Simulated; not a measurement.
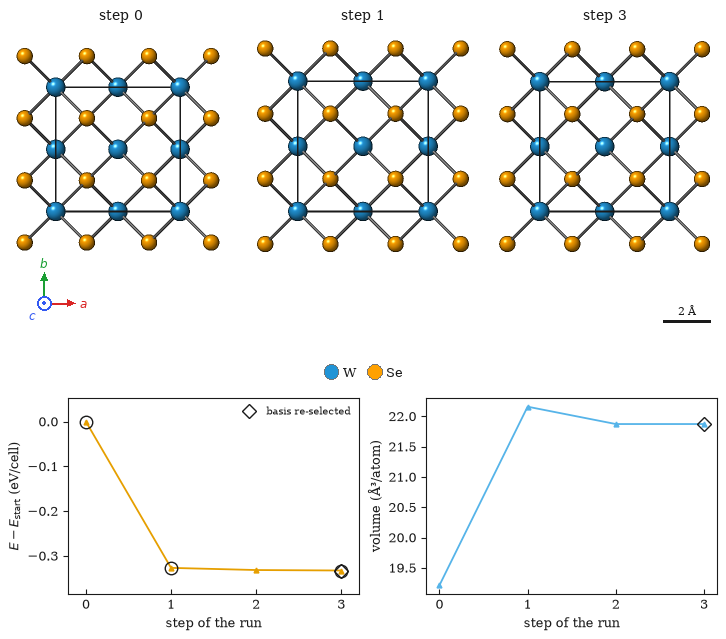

Frames of a relaxation of solid WSe (built on the zinc blende type) (coarse preliminary run), marked on the history of the run. The picture is a ball-and-stick view of the conventional cell (4 times the calculation's cell), seen along the c axis. Lengths and directions refer to the drawn axes.

Level of theory: DFT PBEsol, scalar-relativistic, plane waves, PAW.

The input:
```yaml
crystal:
  lattice:
    - [0.0, 2.6782044124, 2.6782044124]
    - [2.6782044124, 0.0, 2.6782044124]
    - [2.6782044124, 2.6782044124, 0.0]
  atoms:
    - { symbol: W, position: [0.0, 0.0, 0.0], spin: 0.12 }
    - { symbol: Se, position: [0.25, 0.25, 0.25] }
basis:
  ecutwfc: 420
kpoints:
  mp_grid: { grid: [6, 6, 6] }
hamiltonian:
  xc: pbesol
scf:
  occupations: { method: gaussian, width: 0.1 }
output:
  forces: true
  stress: true
  eigenvalues: true
  populations: true
magnetization:
  spin_polarized: true
relax:
  adjacent_minimum: "off"
  f_tol: 0.05
  max_steps: 80
  cell: { stress_tol: 0.5 }
```

Command:
```bash
dft run input.yaml --threads 1 --pin off --max-ram 2560MiB --backend cpu --events-out ev --progress --plain --runs-dir out
```

Q: Describe the path.

A: The atoms keep their places relative to the cell (all moves are under 0.005 Å). The drawn cell changes as follows: a = b = c 5.356 → 5.593 Å (+4.4 %); the volume changes by +13.9 %. Among the contacts that change: W1–Se2 2.319 → 2.422 Å. The space group stays F-43m (No. 216). The energy falls by 0.333 eV per cell of the calculation in 2 accepted moves (3 points after the start). All forces vanish by symmetry, so only the cell relaxes. The pressure goes from 23.11 to −0.45 GPa. The SCF was repeated once at an unchanged geometry on a basis and grid sized afresh for the cell, which shifted the energy by 1.1 meV per cell of the calculation at most. Cost: 39 s on 1 thread of Intel(R) Xeon(R) Processor @ 2.50GHz (Skylake/Cascade Lake), on a shared host, peak memory 0.38 GiB. Energy changes below include the shifts from bases selected anew. From step 0 to 1: volume +15.3 %, energy −0.327 eV per cell of the calculation. From step 1 to 3: volume −1.3 %, energy −5.9 meV per cell of the calculation.

```tsv
step	E − E(0), meV/atom	pressure, GPa	volume, Å³/atom	note
0	0.00	23.11	19.210	
1	-163.43	-2.16	22.159	
2	-165.84	-0.45	21.873	
3	-166.37	-0.45	21.873	same geometry, new basis
```
